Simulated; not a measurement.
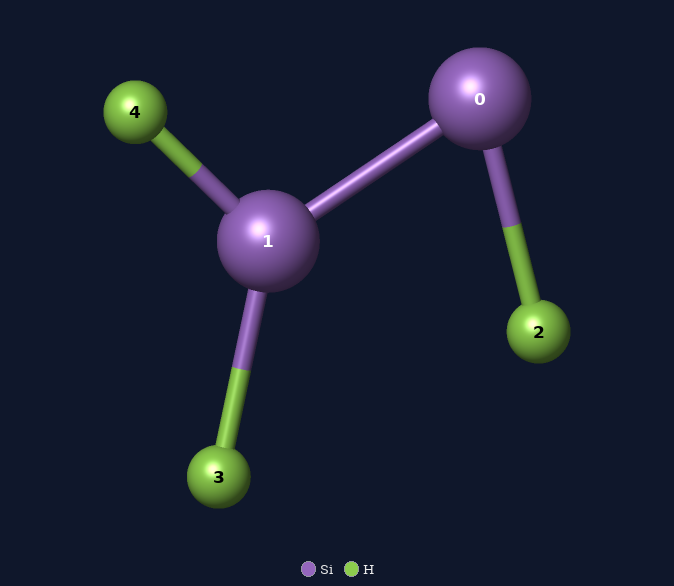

The structure as it stands in the input. Atoms are numbered from 0, in the order of the input.

The calculation was set up as follows.

```yaml
crystal:
  periodic: [false, false, false]
  atoms:
    - {symbol: Si, position_ang: [-1.046965, 0.949973, 0.079596]}
    - {symbol: Si, position_ang: [0.384670, 0.069855, 0.124304]}
    - {symbol: H, position_ang: [-1.335645, -0.503116, -0.524704]}
    - {symbol: H, position_ang: [0.800700, -1.395702, -0.305252]}
    - {symbol: H, position_ang: [1.197240, 0.878990, 0.626056]}
basis:
  gaussian: {orbitals: def2-SVPD}
total_charge: -1
hamiltonian: {xc: pbe, dispersion: d4}
relax: {f_tol: 0.03, max_steps: 250}
```

Command:

```sh
dft run in.yaml --threads 2 --pin off --events-out ev --progress --plain --max-ram 4352MiB
```

What the program printed (its end):

```
648 factors; their error is unknown
mean field -15790.11009632 eV, -580.2758431187 hartree, gradient 2.0e-5 eV, S^2 0.000000; 1 other end points of the search recorded, 0 dependent functions left out
the calculation of the forces begins
reference -15790.11013692 eV, -580.2758446108 hartree; 16, 16 occupied and 56, 56 virtual orbitals, 648 factors
Total energy: -15790.25364796 eV, -580.2811185441 hartree
Atom 0 at    -1.478771     0.904246    -0.047288 Å, force    -0.005881    -0.001097    -0.001877 eV/Å
Atom 1 at     0.550965     0.060416     0.162740 Å, force     0.010272    -0.007665    -0.000300 eV/Å
Atom 2 at    -1.938927    -0.457774    -0.661905 Å, force     0.002298     0.005677     0.002670 eV/Å
Atom 3 at     1.115191    -1.316582    -0.196065 Å, force     0.001620     0.010066     0.004126 eV/Å
Atom 4 at     1.751542     0.809694     0.742517 Å, force    -0.008309    -0.006981    -0.004620 eV/Å
Dipole moment:     0.220282    -0.113469     0.014779 e Å
```

Timing: the calculation behind this (5 atoms in its input) needed 6.5 s (wall time) on 2 threads of Arm Neoverse V2. The host was shared, and the program was a development build.
